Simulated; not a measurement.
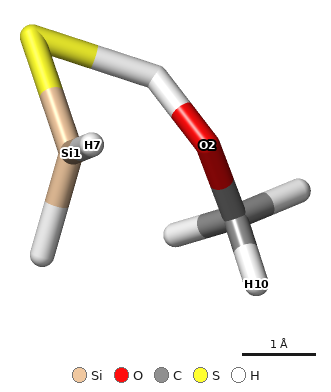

CH$_{6}$OSSi (coarse preliminary run), before the saddle-point search. A stick model, seen from a free direction.

The reaction that was planned forms O2–H5 and breaks Si1–O2, S4–H5 (atoms numbered from 1 in input order).

The calculation used RKS PBE0-D4/def2-SVP.

Input file:
```yaml
crystal:
  periodic: [false, false, false]
  atoms:
    - {symbol: Si, position_ang: [-1.392824, 0.615098, 0.418005]}
    - {symbol: O, position_ang: [0.591864, 0.058180, 0.565034]}
    - {symbol: C, position_ang: [1.102270, -0.885258, -0.354049]}
    - {symbol: S, position_ang: [-0.754186, 2.412517, -0.293674]}
    - {symbol: H, position_ang: [0.551076, 1.250943, 0.114057]}
    - {symbol: H, position_ang: [-1.931132, -0.451517, -0.477114]}
    - {symbol: H, position_ang: [-1.912602, 0.433570, 1.800570]}
    - {symbol: H, position_ang: [2.202343, -0.842996, -0.333107]}
    - {symbol: H, position_ang: [0.755450, -0.693989, -1.385408]}
    - {symbol: H, position_ang: [0.787841, -1.896448, -0.054514]}
basis:
  gaussian: {orbitals: def2-SVP}
hamiltonian: {xc: pbe0, dispersion: d4}
saddle:
  f_tol: 0.04
  max_steps: 70
  order_check: false
  mode_guess:
    - [-0.9604, 0.2695, -0.0711]
    - [0.9284, 0.6654, -0.2823]
    - [0.0000, 0.0000, 0.0000]
    - [-0.7275, 0.6474, -0.2272]
    - [0.7595, -1.5823, 0.5807]
    - [0.0000, 0.0000, 0.0000]
    - [0.0000, 0.0000, 0.0000]
    - [0.0000, 0.0000, 0.0000]
    - [0.0000, 0.0000, 0.0000]
    - [0.0000, 0.0000, 0.0000]
```

Where does the saddle-point search end?

Answer. The atom that moves furthest after the best rigid fit is O2 (0.19 Å). Largest moves by element: O 0.19 Å, H 0.17 Å, Si 0.11 Å, S 0.09 Å, C 0.04 Å. Near-neighbour distances that change, for instance: Si1–O2 2.067 → 1.823 Å, Si1–C3 3.012 → 2.882 Å, O2–H5 1.276 → 1.188 Å, S4–H5 1.794 → 1.756 Å. Among the angles between lasting bonds that change: C3–O2–H5 114.0° → 119.3°. The search converged after 14 steps with a largest force component of 0.0046 eV/Å and a curvature of −7.94 eV/Å² along the mode that it followed. The run took of the order of 3 core-minutes on a shared host.

The structure at the end:

```xyz
10

Si   -1.2903    0.5847    0.4209
O     0.4786    0.1445    0.4366
C     1.0662   -0.8855   -0.3489
S    -0.7554    2.4555   -0.2129
H     0.5097    1.2644    0.0426
H    -1.8935   -0.4200   -0.5067
H    -1.7904    0.3225    1.7993
H     2.1567   -0.8318   -0.2306
H     0.8029   -0.7723   -1.4133
H     0.7155   -1.8620    0.0129
```

After the run, drawn alike:

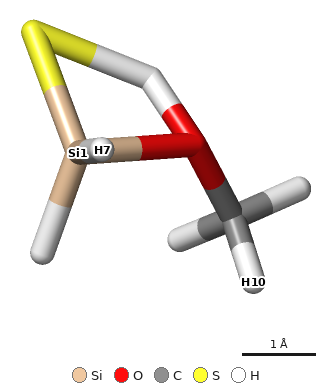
